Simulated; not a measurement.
**Conductance against length: trans-(CH=CH)1 chain with amine ends, between Au (111) faces with adatoms, and longer members**

How fast does the conductance fall as the molecule grows?

Program: an electronic-structure code. Level of theory: DFT PBE, plane waves, PAW; relaxation of a junction, electrodes held but for their tips, in the first sound run; inputs show where later runs differ. Results are calculated unless marked as measured.

## Step 1: The starting structure

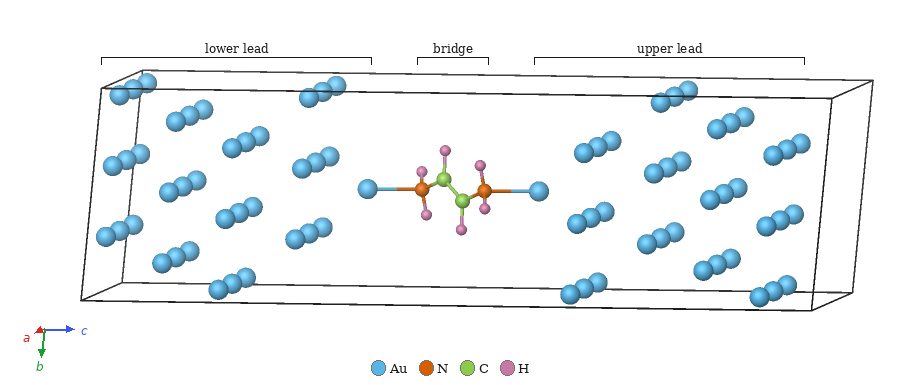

Start, viewed from the side, with the c axis across the page; gold blue, nitrogen orange, carbon green, hydrogen pink.

The cell holds 84 atoms: 74 Au, 2 N, 2 C and 6 H. Its edges and angles: a = 8.825 Å, b = 8.825 Å, c = 27.799 Å, α = 90.0°, β = 90.0°, γ = 60.0°. Electrodes: Au (111) 3x3 face with an adatom; the apex atoms were set 6.520 Å apart; the free molecule is N/C=C/N. Regions: lower lead, 37 atoms (37 Au); bridge, 10 atoms (2 N, 2 C and 6 H); upper lead, 37 atoms (37 Au). The structure is stacked along c, and the current runs across the ab planes.

## Step 2: Relaxing the junction, 84 atoms, molecule oligoene 1, amine ends, units 1

The bridge and the electrodes' tips relax, while 72 atoms stay at the lead's spacing, so that the ends still repeat as a lead.

Input file input.yaml:

```yaml
crystal:
  lattice:
    - [8.8246926292, 0.0, 0.0]
    - [4.4123463146, 7.6424079975, 0.0]
    - [0.0, 0.0, 27.7992567948]
  atoms:
    - { symbol: Au, position: [0.722222222, 0.722222222, 0.0] }
    - { symbol: Au, position: [0.722222222, 0.055555556, 0.0] }
    - { symbol: Au, position: [0.722222222, 0.388888889, 0.0] }
    - { symbol: Au, position: [0.055555556, 0.722222222, 0.0] }
    - { symbol: Au, position: [0.055555556, 0.055555556, 0.0] }
    - { symbol: Au, position: [0.055555556, 0.388888889, 0.0] }
    - { symbol: Au, position: [0.388888889, 0.722222222, 0.0] }
    - { symbol: Au, position: [0.388888889, 0.055555556, 0.0] }
    - { symbol: Au, position: [0.388888889, 0.388888889, 0.0] }
    - { symbol: Au, position: [0.833333333, 0.833333333, 0.08639717] }
    - { symbol: Au, position: [0.833333333, 0.166666667, 0.08639717] }
    - { symbol: Au, position: [0.833333333, 0.5, 0.08639717] }
    - { symbol: Au, position: [0.166666667, 0.833333333, 0.08639717] }
    - { symbol: Au, position: [0.166666667, 0.166666667, 0.08639717] }
    - { symbol: Au, position: [0.166666667, 0.5, 0.08639717] }
    - { symbol: Au, position: [0.5, 0.833333333, 0.08639717] }
    - { symbol: Au, position: [0.5, 0.166666667, 0.08639717] }
    - { symbol: Au, position: [0.5, 0.5, 0.08639717] }
    - { symbol: Au, position: [0.944444444, 0.944444444, 0.17279434] }
    - { symbol: Au, position: [0.944444444, 0.277777778, 0.17279434] }
    - { symbol: Au, position: [0.944444444, 0.611111111, 0.17279434] }
    - { symbol: Au, position: [0.277777778, 0.944444444, 0.17279434] }
    - { symbol: Au, position: [0.277777778, 0.277777778, 0.17279434] }
    - { symbol: Au, position: [0.277777778, 0.611111111, 0.17279434] }
    - { symbol: Au, position: [0.611111111, 0.944444444, 0.17279434] }
    - { symbol: Au, position: [0.611111111, 0.277777778, 0.17279434] }
    - { symbol: Au, position: [0.611111111, 0.611111111, 0.17279434] }
    - { symbol: Au, position: [0.055555556, 0.055555556, 0.259191511] }
    - { symbol: Au, position: [0.055555556, 0.388888889, 0.259191511] }
    - { symbol: Au, position: [0.055555556, 0.722222222, 0.259191511] }
    - { symbol: Au, position: [0.388888889, 0.055555556, 0.259191511] }
    - { symbol: Au, position: [0.388888889, 0.388888889, 0.259191511] }
    - { symbol: Au, position: [0.388888889, 0.722222222, 0.259191511] }
    - { symbol: Au, position: [0.722222222, 0.055555556, 0.259191511] }
    - { symbol: Au, position: [0.722222222, 0.388888889, 0.259191511] }
    - { symbol: Au, position: [0.722222222, 0.722222222, 0.259191511] }
    - { symbol: Au, position: [0.5, 0.5, 0.339540879] }
    - { symbol: "N", position: [0.358030776, 0.510966059, 0.406337474] }
    - { symbol: C, position: [0.482939752, 0.451485146, 0.441713447] }
    - { symbol: C, position: [0.517061356, 0.548513178, 0.471889389] }
    - { symbol: "N", position: [0.641970185, 0.489032177, 0.507265394] }
    - { symbol: H, position: [0.30640751, 0.431840726, 0.400931173] }
    - { symbol: H, position: [0.263572625, 0.638351477, 0.410584838] }
    - { symbol: H, position: [0.558014808, 0.309341807, 0.443671838] }
    - { symbol: H, position: [0.441985993, 0.690656639, 0.469931114] }
    - { symbol: H, position: [0.736427731, 0.361646514, 0.503018221] }
    - { symbol: H, position: [0.69359387, 0.568157101, 0.512671729] }
    - { symbol: Au, position: [0.5, 0.5, 0.574061951] }
    - { symbol: Au, position: [0.277777778, 0.277777778, 0.654411319] }
    - { symbol: Au, position: [0.277777778, 0.611111111, 0.654411319] }
    - { symbol: Au, position: [0.277777778, 0.944444444, 0.654411319] }
    - { symbol: Au, position: [0.611111111, 0.277777778, 0.654411319] }
    - { symbol: Au, position: [0.611111111, 0.611111111, 0.654411319] }
    - { symbol: Au, position: [0.611111111, 0.944444444, 0.654411319] }
    - { symbol: Au, position: [0.944444444, 0.277777778, 0.654411319] }
    - { symbol: Au, position: [0.944444444, 0.611111111, 0.654411319] }
    - { symbol: Au, position: [0.944444444, 0.944444444, 0.654411319] }
    - { symbol: Au, position: [0.388888889, 0.388888889, 0.740808489] }
    - { symbol: Au, position: [0.388888889, 0.722222222, 0.740808489] }
    - { symbol: Au, position: [0.388888889, 0.055555556, 0.740808489] }
    - { symbol: Au, position: [0.722222222, 0.388888889, 0.740808489] }
    - { symbol: Au, position: [0.722222222, 0.722222222, 0.740808489] }
    - { symbol: Au, position: [0.722222222, 0.055555556, 0.740808489] }
    - { symbol: Au, position: [0.055555556, 0.388888889, 0.740808489] }
    - { symbol: Au, position: [0.055555556, 0.722222222, 0.740808489] }
    - { symbol: Au, position: [0.055555556, 0.055555556, 0.740808489] }
    - { symbol: Au, position: [0.5, 0.5, 0.82720566] }
    - { symbol: Au, position: [0.5, 0.833333333, 0.82720566] }
    - { symbol: Au, position: [0.5, 0.166666667, 0.82720566] }
    - { symbol: Au, position: [0.833333333, 0.5, 0.82720566] }
    - { symbol: Au, position: [0.833333333, 0.833333333, 0.82720566] }
    - { symbol: Au, position: [0.833333333, 0.166666667, 0.82720566] }
    - { symbol: Au, position: [0.166666667, 0.5, 0.82720566] }
    - { symbol: Au, position: [0.166666667, 0.833333333, 0.82720566] }
    - { symbol: Au, position: [0.166666667, 0.166666667, 0.82720566] }
    - { symbol: Au, position: [0.611111111, 0.611111111, 0.91360283] }
    - { symbol: Au, position: [0.611111111, 0.944444444, 0.91360283] }
    - { symbol: Au, position: [0.611111111, 0.277777778, 0.91360283] }
    - { symbol: Au, position: [0.944444444, 0.611111111, 0.91360283] }
    - { symbol: Au, position: [0.944444444, 0.944444444, 0.91360283] }
    - { symbol: Au, position: [0.944444444, 0.277777778, 0.91360283] }
    - { symbol: Au, position: [0.277777778, 0.611111111, 0.91360283] }
    - { symbol: Au, position: [0.277777778, 0.944444444, 0.91360283] }
    - { symbol: Au, position: [0.277777778, 0.277777778, 0.91360283] }
kpoints:
  mp_grid: { grid: [2, 2, 1] }
scf:
  occupations: { method: fermi_dirac, width: 0.1 }
hamiltonian:
  xc: pbe
relax:
  constraints:
    - { sites: [0, 1, 2, 3, 4, 5, 6, 7, 8, 9, 10, 11, 12, 13, 14, 15, 16, 17, 18, 19, 20, 21, 22, 23, 24, 25, 26, 27, 28, 29, 30, 31, 32, 33, 34, 35, 48, 49, 50, 51, 52, 53, 54, 55, 56, 57, 58, 59, 60, 61, 62, 63, 64, 65, 66, 67, 68, 69, 70, 71, 72, 73, 74, 75, 76, 77, 78, 79, 80, 81, 82, 83] }
  f_tol: 0.05
  max_steps: 35
```

Launch:

```sh
dft run input.yaml --threads 16 --pin off --max-ram 61440MiB --backend cuda --events-out ev --progress --plain --runs-dir out --max-vram 78GiB
```

Numbers of over 12 decimals in the logs are rounded to 6 here.

The log of the run:

```text
Warning: the atoms were moved onto the symmetric positions of the space group found under crystal.symmetry.tolerance 1.0e-5 (fractional; no operation is sought that the atoms, as they stand in a round, miss by more than twice it, and no atom is moved by as much as it), and the run uses the moved positions. Before a round's move an operation carried an atom to 1.60e-5 Å from where it should land, the largest such dist [...]
[...]
SCF 1 converged in 7 iterations: F = -974407.236056 eV  dr2 = 6.51e-6
[...]
relax step   2: F+E_penalty+E_count = -974407.42787079 eV  Δ(F+E_penalty+E_count) = -1.918e-1 eV  max|allowed force component| = 8.206e-1 eV/Å  Δτ_max = 0.1917 Å  (6 SCF iters, dr2 threshold 1.00e-4 eV, accepted)
[...]
SCF 4 converged in 5 iterations: F = -974407.515669 eV  dr2 = 9.12e-7
[...]
relax step   5: F+E_penalty+E_count = -974407.51775435 eV  Δ(F+E_penalty+E_count) = -2.086e-3 eV  max|allowed force component| = 2.792e-1 eV/Å  Δτ_max = 0.0741 Å  (7 SCF iters, accepted)
[...]
SCF 7 converged in 7 iterations: F = -974407.524724 eV  dr2 = 1.20e-8
[...]
relax step   8: F+E_penalty+E_count = -974407.52756563 eV  Δ(F+E_penalty+E_count) = -2.841e-3 eV  max|allowed force component| = 9.589e-2 eV/Å  Δτ_max = 0.0575 Å  (5 SCF iters, dr2 threshold 2.68e-6 eV, accepted)
[...]
relax step  11: F+E_penalty+E_count = -974407.53457028 eV  Δ(F+E_penalty+E_count) = -1.994e-3 eV  max|allowed force component| = 9.393e-2 eV/Å  Δτ_max = 0.0174 Å  (4 SCF iters, dr2 threshold 3.28e-5 eV, accepted)
[...]
SCF 13 converged in 6 iterations: F = -974407.536845 eV  dr2 = 8.43e-8
[...]
relax step  14: F+E_penalty+E_count = -974407.53392073 eV  Δ(F+E_penalty+E_count) = +2.924e-3 eV  max|allowed force component| = 2.073e-1 eV/Å  Δτ_max = 0.1891 Å  (7 SCF iters, rejected (line search))
[...]
SCF converged after 7 iterations
[...]
- { symbol: Au, position: [0.611111111, 0.944444, 0.172794] }
    - { symbol: Au, position: [0.611111111, 0.277778, 0.172794] }
    - { symbol: Au, position: [0.611111111, 0.611111, 0.172794] }
    - { symbol: Au, position: [0.055556, 0.055556, 0.259192] }
    - { symbol: Au, position: [0.055556, 0.388888889, 0.259192] }
    - { symbol: Au, position: [0.055556, 0.722222, 0.259192] }
    - { symbol: Au, position: [0.388888889, 0.055556, 0.259192] }
    - { symbol: Au, position: [0.388889, 0.388888889, 0.259192] }
    - { symbol: Au, position: [0.388889, 0.722222, 0.259192] }
    - { symbol: Au, position: [0.722222, 0.055556, 0.259192] }
    - { symbol: Au, position: [0.722222, 0.388888889, 0.259192] }
    - { symbol: Au, position: [0.722222, 0.722222, 0.259192] }
    - { symbol: Au, position: [0.514045, 0.492529, 0.335560] }
    - { symbol: N, position: [0.352061, 0.565196, 0.403143] }
    - { symbol: C, position: [0.460564, 0.469106, 0.442521] }
    - { symbol: C, position: [0.539436, 0.530894, 0.471082] }
    - { symbol: N, position: [0.647939, 0.434804, 0.510459] }
    - { symbol: H, position: [0.255730, 0.536205, 0.396085] }
    - { symbol: H, position: [0.296199, 0.697726, 0.406822] }
    - { symbol: H, position: [0.483920, 0.335915, 0.445777] }
    - { symbol: H, position: [0.516080, 0.664085, 0.467826] }
    - { symbol: H, position: [0.703801, 0.302274, 0.506781] }
    - { symbol: H, position: [0.744270, 0.463795, 0.517518] }
    - { symbol: Au, position: [0.485955, 0.507471, 0.578043] }
    - { symbol: Au, position: [0.277778, 0.277778, 0.654411] }
    - { symbol: Au, position: [0.277777778, 0.611111, 0.654411] }
    - { symbol: Au, position: [0.277778, 0.944444, 0.654411] }
    - { symbol: Au, position: [0.611111111, 0.277778, 0.654411] }
    - { symbol: Au, position: [0.611111111, 0.611111, 0.654411] }
    - { symbol: Au, position: [0.611111111, 0.944444, 0.654411] }
    - { symbol: Au, position: [0.944444, 0.277778, 0.654411] }
    - { symbol: Au, position: [0.944444, 0.611111, 0.654411] }
    - { symbol: Au, position: [0.944444, 0.944444, 0.654411] }
    - { symbol: Au, position: [0.388889, 0.388888889, 0.740808] }
    - { symbol: Au, position: [0.388889, 0.722222, 0.740808] }
    - { symbol: Au, position: [0.388888889, 0.055556, 0.740808] }
    - { symbol: Au, position: [0.722222, 0.388888889, 0.740808] }
    - { symbol: Au, position: [0.722222, 0.722222, 0.740808] }
    - { symbol: Au, position: [0.722222, 0.055556, 0.740808] }
    - { symbol: Au, position: [0.055556, 0.388888889, 0.740808] }
    - { symbol: Au, position: [0.055556, 0.722222, 0.740808] }
    - { symbol: Au, position: [0.055556, 0.055556, 0.740808] }
    - { symbol: Au, position: [0.5, 0.5, 0.827206] }
    - { symbol: Au, position: [0.500000, 0.833333, 0.827206] }
    - { symbol: Au, position: [0.5, 0.166667, 0.827206] }
    - { symbol: Au, position: [0.833333, 0.5, 0.827206] }
    - { symbol: Au, position: [0.833333, 0.833333, 0.827206] }
    - { symbol: Au, position: [0.833333, 0.166667, 0.827206] }
    - { symbol: Au, position: [0.166666667, 0.5, 0.827206] }
    - { symbol: Au, position: [0.166666667, 0.833333, 0.827206] }
    - { symbol: Au, position: [0.166666667, 0.166667, 0.827206] }
    - { symbol: Au, position: [0.611111111, 0.611111, 0.913603] }
    - { symbol: Au, position: [0.611111111, 0.944444, 0.913603] }
    - { symbol: Au, position: [0.611111111, 0.277778, 0.913603] }
    - { symbol: Au, position: [0.944444, 0.611111, 0.913603] }
    - { symbol: Au, position: [0.944444, 0.944444, 0.913603] }
    - { symbol: Au, position: [0.944444, 0.277778, 0.913603] }
    - { symbol: Au, position: [0.277777778, 0.611111, 0.913603] }
    - { symbol: Au, position: [0.277778, 0.944444, 0.913603] }
    - { symbol: Au, position: [0.277778, 0.277778, 0.913603] }
```

Run time: 36 s. Hardware: 1 × NVIDIA GB200 with 16 threads of Arm Neoverse V2, shared host; peak memory 1.9 GiB.

Step by step:

| step | energy less that of the first step (eV) | largest force component (eV/Å) |
| --- | --- | --- |
| 1 | 0.0000 | 1.5518 |
| 2 | -0.1918 | 0.8206 |
| 3 | -0.2683 | 0.3475 |
| 4 | -0.2796 | 0.1119 |
| 5 | -0.2817 | 0.2792 |
| 6 | -0.2865 | 0.0916 |
| 7 | -0.2887 | 0.1579 |
| 8 | -0.2915 | 0.0959 |
| 9 | -0.2955 | 0.1020 |
| 10 | -0.2965 | 0.1811 |
| 11 | -0.2985 | 0.0939 |
| 12 | -0.2998 | 0.0161 |
| 13 | -0.3008 | 0.0167 |
| 14 | -0.2979 | 0.2073 |
| 15 | -0.3016 | 0.0423 |

Relaxation step 14 was tried and not accepted.

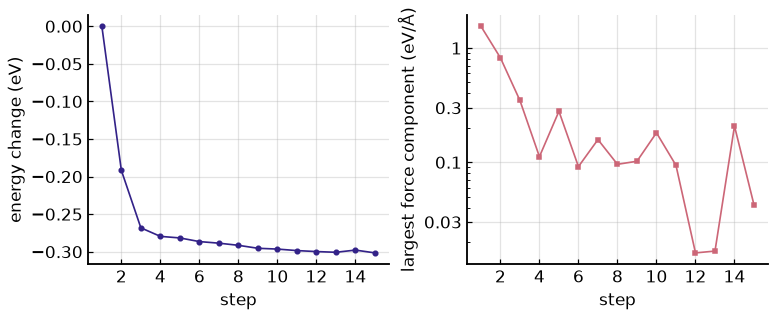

Energy and largest force along the relaxation.

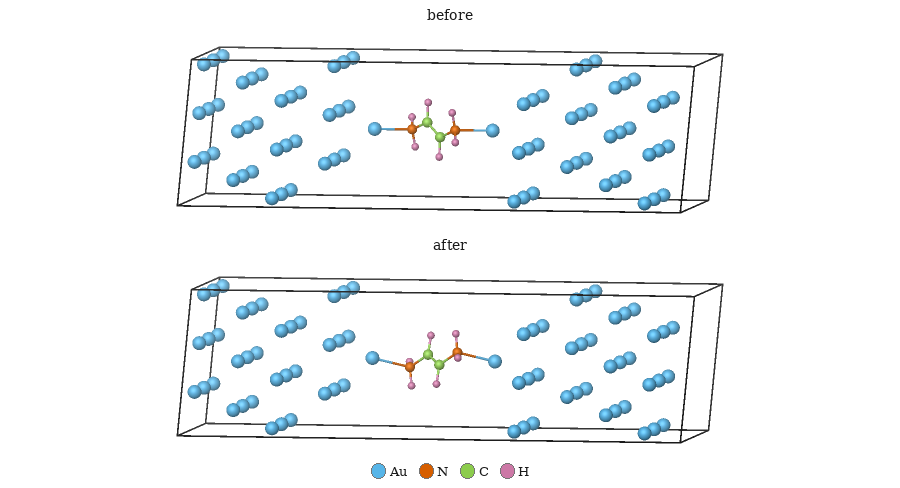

Before and after, at one scale.

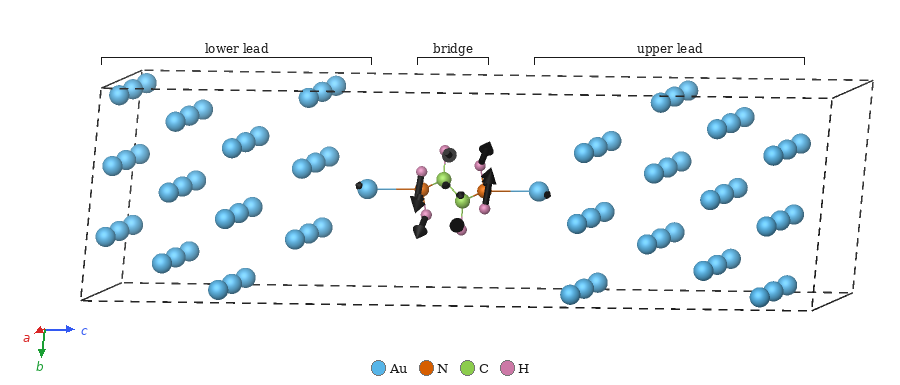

Displacements in the relaxation, exaggerated; the longest in the cell stands for 0.81 Å.

The atoms that moved most (Å):

| atom | dx | dy | dz | length |
| --- | --- | --- | --- | --- |
| H42 | 0.013 | 0.798 | -0.135 | 0.809 |
| H47 | -0.013 | -0.798 | 0.135 | 0.809 |
| H43 | 0.550 | 0.454 | -0.105 | 0.721 |
| H46 | -0.550 | -0.454 | 0.105 | 0.721 |
| H44 | -0.537 | 0.203 | 0.059 | 0.577 |
| H45 | 0.537 | -0.203 | -0.059 | 0.577 |
| N38 | 0.187 | 0.414 | -0.089 | 0.463 |
| N41 | -0.187 | -0.414 | 0.089 | 0.463 |

Numbers from this step:

```
energy at zero smearing : -974406.9389 eV
```

The largest force component on a free atom ends at 0.042 eV/Å, under the limit of 0.05. The apex atoms end 6.74 Å apart, and their nearest bridge atoms lie at 2.25 Å (Au–N) and 2.25 Å (Au–N).

[end of part 1 of 6]

[Logs are printed without paths, hosts, clocks, repeated set-up lines and the standing remarks that a program may print on its own settings, such as how far it seeks lower states.]

[Hosts, paths, dates, database ids (printed as entryN), source tags and the programs' standing remarks are cut or masked in the printed files.]
